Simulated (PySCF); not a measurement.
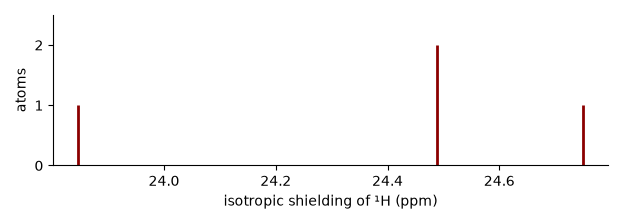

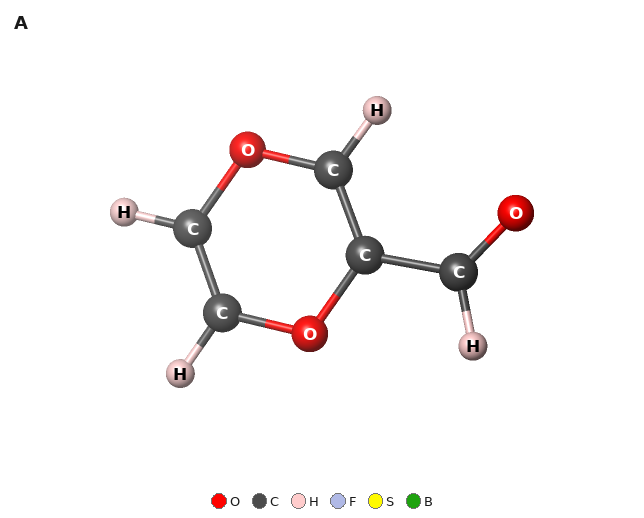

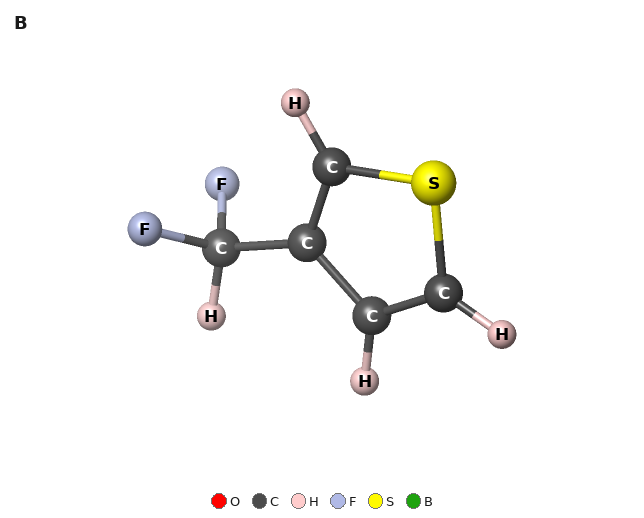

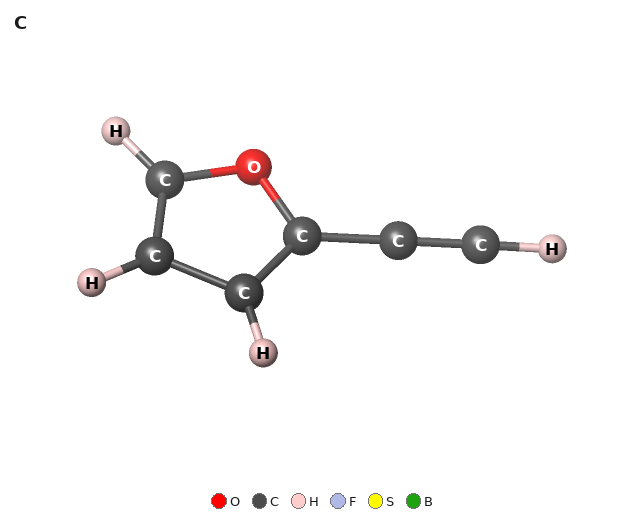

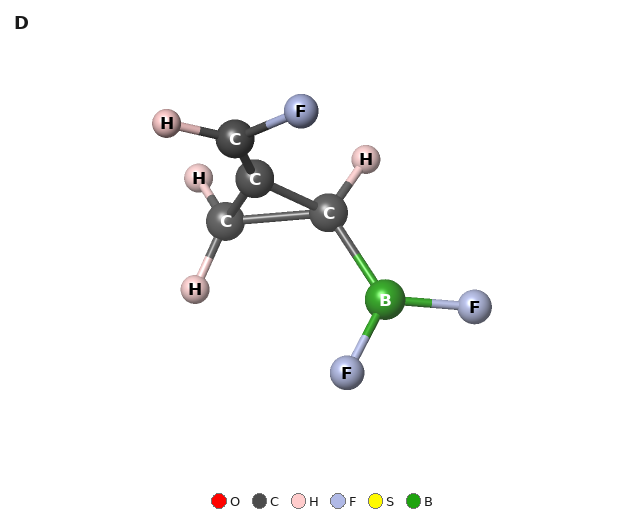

The sticks are computed shieldings of one of the molecules, for one fixed geometry (GFN2-xTB) with near-equal lines merged to their mean. Low shielding means a high chemical shift. Method: GIAO PBE0/pcSseg-1 NMR shielding, non-relativistic, gas phase (PySCF 2.14.0).

Match the spectrum to a structure.

B, `FC(F)c1ccsc1`. Its 4 H atoms give lines at 23.85, 24.49 (2 atoms), 24.75 ppm.

The geometry is semi-empirical. Around B such bond lengths and angles can be off by a tenth of an ångström or more and by several degrees, and values that hang on the shape move with them.

Timing: 4 timed runs behind this (PBE0/pcSseg-1 NMR shielding; inputs of 11 to 12 atoms) took 12 to 20 s of wall time each, on one thread (processor not recorded).
